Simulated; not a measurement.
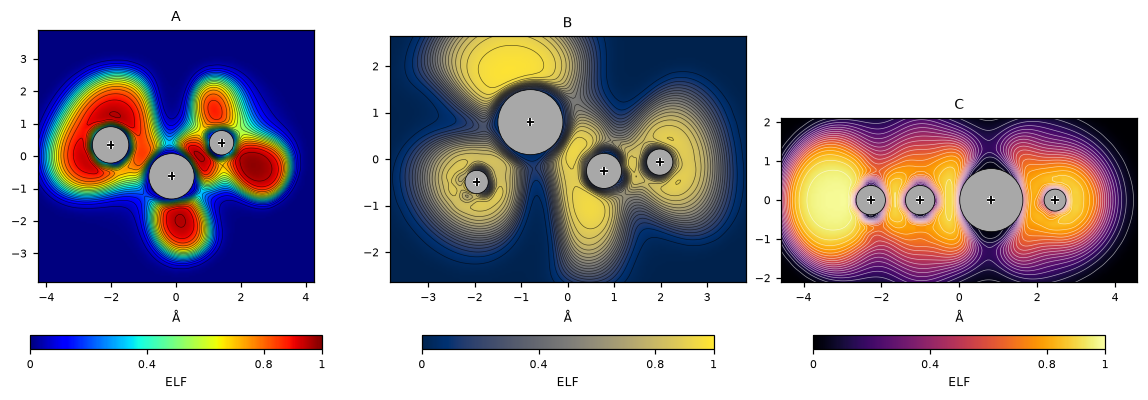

The electron localisation function of 3 systems, each on a plane through atoms (crosses mark nuclei in the plane; grey discs cover the cores).

Computed with isolated molecule in a Gaussian basis; Kohn-Sham density functional theory, functional PBE0.

System 1: CH4S2Si (SMILES C[SiH]1SS1), the plane of atoms C1, Si4 and S3. Geometry: PBE0-D3(BJ)/def2-SVP.

```yaml
atoms:
  - { symbol: C, position_ang: [-1.4490, -1.1537, 0.9218] }
  - { symbol: S, position_ang: [-2.1319, -2.9682, 3.7422] }
  - { symbol: S, position_ang: [-0.2415, -3.6785, 2.8916] }
  - { symbol: Si, position_ang: [-0.8888, -1.6845, 2.6103] }
  - { symbol: H, position_ang: [-1.9812, -1.9824, 0.4340] }
  - { symbol: H, position_ang: [-0.5857, -0.8654, 0.3016] }
  - { symbol: H, position_ang: [-2.1228, -0.2855, 0.9938] }
  - { symbol: H, position_ang: [-0.1549, -0.6394, 3.3687] }
```

System 2: C2AlO (SMILES [C-]#[C][Al+][O-]) (charge −1), a plane that holds the molecular axis. Geometry: r2SCAN-D4/def2-SVPD.

| atom | x (Å) | y (Å) | z (Å) |
| --- | --- | --- | --- |
| C | 0.0000 | 0.0000 | -2.2733 |
| C | 0.0000 | 0.0000 | -1.0060 |
| Al | 0.0000 | 0.0000 | 0.8207 |
| O | 0.0000 | 0.0000 | 2.4586 |

System 3: CFOSi (SMILES [O-]C#[Si]F) (charge −1, triplet), the molecular plane. Geometry: B3LYP-D3(BJ)/def2-SVPD; the highest occupied orbital lies above zero, a sign that basis and functional describe the outermost electron poorly.

```xyz
4

C     1.3545    1.0575   -2.0368
F     2.7634    1.2105    0.3192
O     0.6669    1.0253   -3.0364
Si    1.1795    1.6297   -0.2350
```

Which map belongs to which system?

Panel A is system 1, CH4S2Si: the plane holds C, S and Si. C–Si (1.86 Å): the ELF peaks at about 0.95 between the atoms; a covalent bond. Panel B is system 3, CFOSi: the plane holds C, F, O and Si. C–O (1.21 Å): the ELF peaks at about 0.85 between the atoms (a multiple bond). Panel C is system 2, C2AlO: the plane holds C, Al and O. C–C (1.27 Å): the ELF peaks at about 0.90 between the atoms (a multiple bond).

Run times: 3 timed runs behind this (inputs of 4 to 8 atoms) took 6.6 to 31 s of wall time each, on 1 to 2 threads of AMD EPYC (Zen 3). Launch command of the longest: `dft run input.yaml --threads 1 --pin off --max-ram 2610MiB --events-out events.jsonl --progress --plain --runs-dir runs`. The hosts were shared, so the times are rough. The program was a development build.
